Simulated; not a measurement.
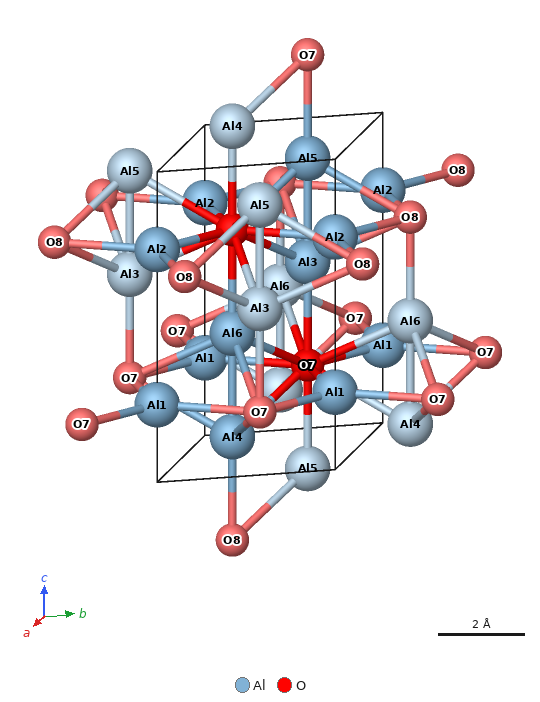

Figure 1. The structure as given in the input (ball-and-stick view of the cell of the calculation, seen slightly off an axis; neighbours outside the cell are drawn fainter; atoms are numbered from 1 in the order of the input).

## Single-point calculation, with input and output: Al3O (part 1 of 2)

The run: single-point calculation of Al3O (P6₃/mmc, 8 atoms in the cell). Method and program: DFT r2SCAN, scalar-relativistic, plane waves, PAW, spin-polarised.

The structure was made by swapping elements on the sites of another compound; it need not be a known phase. It belongs to a series of runs on one base structure; here: Na3As type (P6_3/mmc, No. 194). Figures and captions count atoms from 1; the log counts them from 0 in places.

### Input
```yaml
crystal:
  lattice:
    - [4.3184923531, 0.0, 0.0]
    - [-2.1592461765, 3.7399240839, 0.0]
    - [0.0, 0.0, 7.5445127736]
  atoms:
    - { symbol: Al, position: [0.0, 0.0, 0.25] }
    - { symbol: Al, position: [0.0, 0.0, 0.75] }
    - { symbol: Al, position: [0.3333333333, 0.6666666667, 0.5833] }
    - { symbol: Al, position: [0.6666666667, 0.3333333333, 0.0833] }
    - { symbol: Al, position: [0.3333333333, 0.6666666667, 0.9167] }
    - { symbol: Al, position: [0.6666666667, 0.3333333333, 0.4167] }
    - { symbol: O, position: [0.3333333333, 0.6666666667, 0.25], spin: 1.0 }
    - { symbol: O, position: [0.6666666667, 0.3333333333, 0.75], spin: 1.0 }
basis:
  ecutwfc: 500
kpoints:
  mp_grid: { grid: [6, 6, 4] }
hamiltonian:
  xc: r2scan
scf:
  occupations: { method: gaussian, width: 0.1 }
  lower_state_search: "off"
output:
  forces: true
  stress: true
  eigenvalues: true
  populations: true
magnetization:
  spin_polarized: true
```

Machine: 1 thread of Intel Xeon (Granite Rapids), 96 GiB of memory available, shared host.

Launch command:
```bash
dft run input.yaml --threads 1 --pin off --max-ram 2560MiB --backend cpu --events-out ev --progress --plain --runs-dir out
```

### The program's output
```
Engine: dft, x86_64-unknown-linux-gnu
Pseudopotentials: kind: paw
Pseudopotential: Al, paw, valence charge 3, recommended cutoff 500 eV (meta_gga), Al.paw
Pseudopotential: O, paw, valence charge 6, recommended cutoff 500 eV (meta_gga), O.paw
Functional definition: r2SCAN
  parameter k0 = 0.174
  parameter k1 = 0.065
  parameter a1 = 4.9479
  exchange = r2scan_x(k0 = k0, k1 = k1, a1 = a1)
  correlation = r2scan_c
Crystal: 8 atoms, lattice volume = 121.850 Å³
Basis set: ecut = 500 eV, 3069 PW (Γ), exchange–correlation on 128×128×240 points (64 copies of the dense FFT grid, shifted against one another)
Bands: 24, of which v1, the nominal top of the filled ones, is band 15 counted from 1 (14 counted from 0)
Symmetry: 24 space group operations
Space group: P63/mmc (ITA 194), of the structure as read, at distance tolerance 5.0e-5 Å
Magnetic group: BNS 194.263 (UNI 1493), of the structure as read, at distance tolerance 5.0e-5 Å
k-points: 21 of 144
Non-local potential: Al, projectors of the file, l = 0: 2, l = 1: 2, l = 2: 1
Non-local potential: O, projectors of the file, l = 0: 2, l = 1: 2, l = 2: 1
PAW form: soft (Blöchl's): semilocal exchange-correlation on the pseudo side does not see the compensation charge
PAW frozen core: Al, regenerated for the run's functional (the file was generated under x = pbe(κ = 0.804, μ = 0.2195149727645171), c = pbe(β = 0.06672455060314922))
PAW frozen core: O, regenerated for the run's functional (the file was generated under x = pbe(κ = 0.804, μ = 0.2195149727645171), c = pbe(β = 0.06672455060314922))
PAW one-centre angular grid: Al, 302 points (default); XC on 160 Gauss nodes
PAW one-centre angular grid: O, 302 points (default); XC on 160 Gauss nodes
Initial density: superposition of atomic densities (chi_scale 0.1, normalization cell, long waves kept (reshape's long-wave potential 0.03 eV rms))
Starting moments: Σ|m| = 2 μB on 2 of 8 sites
Initial wavefunctions: pseudopotential atomic-orbital guess
Functional: x = r2scan, c = r2scan; τ floored in thin density (d = 2e-4 eV/Å³)
```

The r2SCAN single point behind this (8 atoms in its input) took 28 s of wall time on one thread of Intel Xeon 6975P-C (Granite Rapids). The machine was shared, so the time is rough. The program was a development build.
